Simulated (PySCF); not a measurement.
Input file:

```
{"job": {"kind": "nmr", "xc": "PBE0", "basis": "pcSseg-1"}, "charge": 0, "multiplicity": 1}
C      3.221350     0.744544     0.341566
C      2.092745    -0.274225     0.238150
C      0.747529     0.390712    -0.048066
Si    -0.690369    -0.852758    -0.130054
O     -0.862429    -1.456638     1.369981
O     -0.342987    -2.158115    -1.066818
C     -2.298122    -0.032886    -0.751464
C     -2.791735     1.097361     0.145946
H      3.306401     1.316744    -0.580569
H      4.172165     0.249220     0.527358
H      3.030926     1.438821     1.157365
H      2.021048    -0.832052     1.172372
H      2.320003    -0.990647    -0.553891
H      0.549242     1.122064     0.735252
H      0.822668     0.952782    -0.981524
H     -1.153262    -2.358193     1.482613
H     -0.171454    -2.045899    -1.996569
H     -2.164645     0.358956    -1.761363
H     -3.080391    -0.791607    -0.820576
H     -3.731285     1.505894    -0.222970
H     -2.947456     0.734768     1.158432
H     -2.060353     1.900540     0.183195
```

Command:

```sh
OMP_NUM_THREADS=1 python probes_run.py task.json out
```

Geometry: GFN2-xTB.

These are results of PBE0/pcSseg-1, SCF density, gas phase, non-relativistic in PySCF, not measurements.

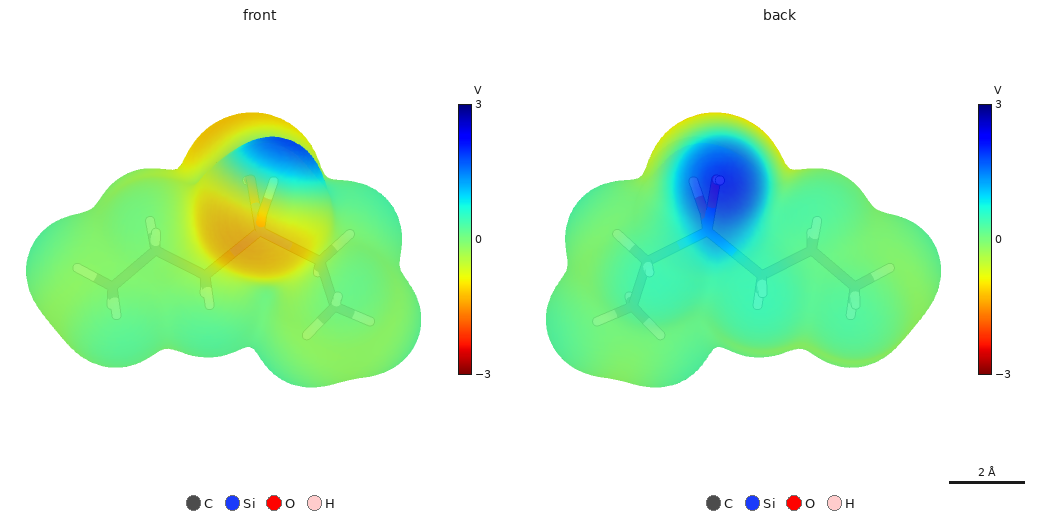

C₅H₁₄O₂Si (SMILES CCC[Si](O)(O)CC). The molecular electrostatic potential painted on the density surface at 0.001 e/bohr³, seen from the front and from behind; red is negative and blue positive.

Which sites attract a positive test charge, and which a negative one?

A positive charge is drawn to the negative regions and a negative charge to the positive ones. The most negative region (about −1.3 V) lies over O5, the most positive (about +2.0 V) over H17. O5 is a likely acceptor of a hydrogen bond.

Run time: the PBE0/pcSseg-1 NMR shielding run behind this (22 atoms in its input) took 46 s on one thread of Arm Neoverse V1, with a peak memory of 1 GiB. The host was shared with other jobs.
